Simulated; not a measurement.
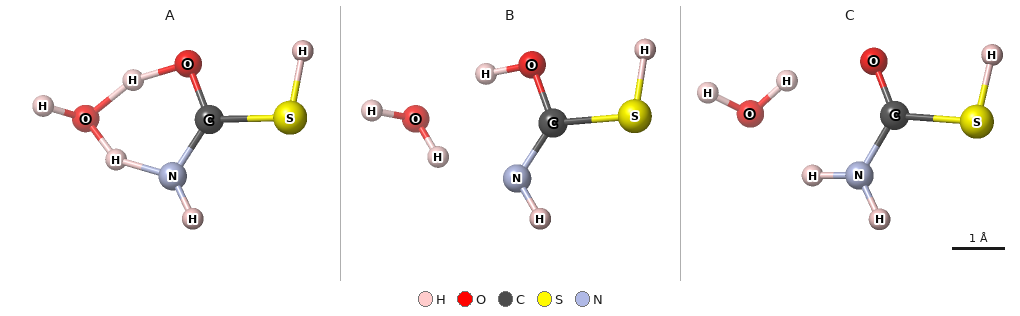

Three geometries of CH5NO2S: a saddle point and the two minima that it joins, in shuffled order. The picture is a ball-and-stick view, seen at a tilt. Sticks join atoms that are closer than about 1.2 times the sum of their covalent radii (a little more with hydrogen).

Stationary points at PBE0-D4/def2-TZVP, single-point energies with CAM-B3LYP-D4, BLYP-D4, CCSD(T), B3LYP-D4, B2PLYP, PBE0-D4 (def2-TZVPP where no basis is named). The energies are electronic, without zero-point or thermal terms, and both ends are the minima reached downhill from the saddle, with any fragments still in contact.

**Which frame is the transition state, what reaction does it lead through, and what barrier is to be expected?**

Frame A is the saddle point. From B over the saddle to C, bonds form: H–O (1.69 → 1.22 → 0.97 Å), H–N (1.86 → 1.34 → 1.02 Å). Bonds break: H–O (1.00 → 1.21 → 1.91 Å), H–O (0.98 → 1.16 → 1.98 Å). The saddle has one imaginary mode, 1452i cm⁻¹. With CAM-B3LYP-D4 the barrier is 0.40 eV from B and 0.97 eV from C, and C lies 0.57 eV below B.

```tsv
level	barrier from B (eV)	barrier from C (eV)	C less B (eV)
CAM-B3LYP-D4	0.40	0.97	−0.57
BLYP-D4	0.33	0.90	−0.57
CCSD(T)	0.49	1.00	−0.51
B3LYP-D4	0.41	0.98	−0.58
B2PLYP	0.43	1.01	−0.57
PBE0-D4	0.33	0.88	−0.55
```

Time and hardware: 21 timed runs behind this (inputs of 10 atoms) took 2.2 s to 2.8 min of wall time each (median 3.2 s), on 4 threads (processor not recorded). For example: BLYP-D4/def2-TZVPP (3 runs), 2.2 to 2.5 s each; PBE0-D4/def2-TZVPP (3 runs), 3.1 to 3.2 s each; CAM-B3LYP-D4/def2-TZVPP (3 runs), 2.9 to 3.3 s each; CCSD(T)/def2-TZVPP (3 runs), 2.4 to 2.8 min each. This isn't a like-for-like benchmark. The program was a development build.
